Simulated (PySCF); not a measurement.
**Geometry relaxation of H2**

The run: geometry relaxation of H2 (dihydrogen). Method and program: PBE0-D3(BJ)/def2-SVP geometry optimisation, gas phase (PySCF 2.14.0).

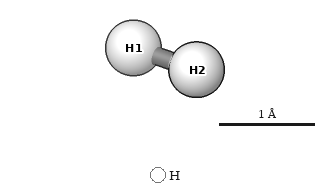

The structure as given in the input (ball-and-stick view, seen at a tilt; atoms are numbered from 1 in the order of the input). Bond lengths as drawn: H–H 0.78 Å.

### The input
```
{"job": {"xc": "PBE0", "basis": "def2-SVP", "d3": "d3bj", "grid": 1, "kind": "geom"}, "charge": 0, "multiplicity": 1}
H      0.390900    -0.006640    -0.004650
H     -0.385390     0.009180    -0.023640
```

The first line tells a small driver script what to run in PySCF; the rest is the geometry in Å.

Run as:
```bash
OMP_NUM_THREADS=1 python <driver script> task.json out
```

### The program's output
```
step   0  E = -1.16371231  max force = 0.010364
step   1  E = -1.16278165  max force = 0.030635
step   2  E = -1.16377740  max force = 0.008382
step   3  E = -1.16386879  max force = 0.000400
step   4  E = -1.16386900  max force = 0.000007
optimisation converged
```

### Trajectory as extended XYZ (Å, eV, eV/Å), 5 frames, from step=0 to step=4
```
2
Properties=species:S:1:pos:R:3:forces:R:3 step=0 energy=-31.66623
H     0.3909   -0.0066   -0.0046   -0.5329   0.0109  -0.0131
H    -0.3854    0.0092   -0.0236    0.5329  -0.0109   0.0131
2
Properties=species:S:1:pos:R:3:forces:R:3 step=1 energy=-31.64090
H     0.3635   -0.0061   -0.0053    1.5753  -0.0320   0.0384
H    -0.3580    0.0086   -0.0230   -1.5753   0.0320  -0.0384
2
Properties=species:S:1:pos:R:3:forces:R:3 step=2 energy=-31.66800
H     0.3772   -0.0064   -0.0050    0.4310  -0.0088   0.0105
H    -0.3717    0.0089   -0.0233   -0.4310   0.0088  -0.0105
2
Properties=species:S:1:pos:R:3:forces:R:3 step=3 energy=-31.67048
H     0.3833   -0.0065   -0.0049   -0.0206   0.0004  -0.0005
H    -0.3778    0.0090   -0.0234    0.0206  -0.0004   0.0005
2
Properties=species:S:1:pos:R:3:forces:R:3 step=4 energy=-31.67049
H     0.3830   -0.0065   -0.0049   -0.0004   0.0000   0.0000
H    -0.3775    0.0090   -0.0234    0.0004   0.0000   0.0000
```

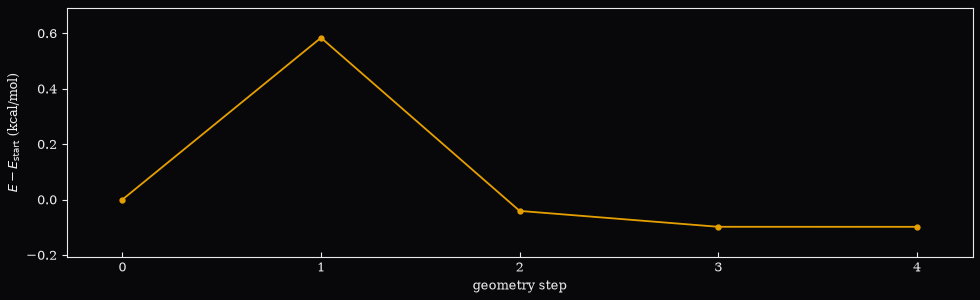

Progress of the relaxation, step by step (steps are counted from 0). The largest moves after the best rigid fit, 0.008 Å, are those of H1 and H2. Distances before and after: H1–H2 0.777 → 0.761 Å. After 4 geometry steps the energy has fallen by 0.10 kcal/mol. The largest force component goes from 0.53 to 0.0004 eV/Å. (Atoms are counted from 1 in the order of the input.)

### Summary

| quantity | value |
| --- | --- |
| outcome | converged |
| total energy | −1.163869 hartree |
| dipole moment | 0.00 D |
| point group | D*h |
| hardware | 1 CPU thread, shared host |
| wall time | 0.6 s |
| peak memory | 0.2 GiB |
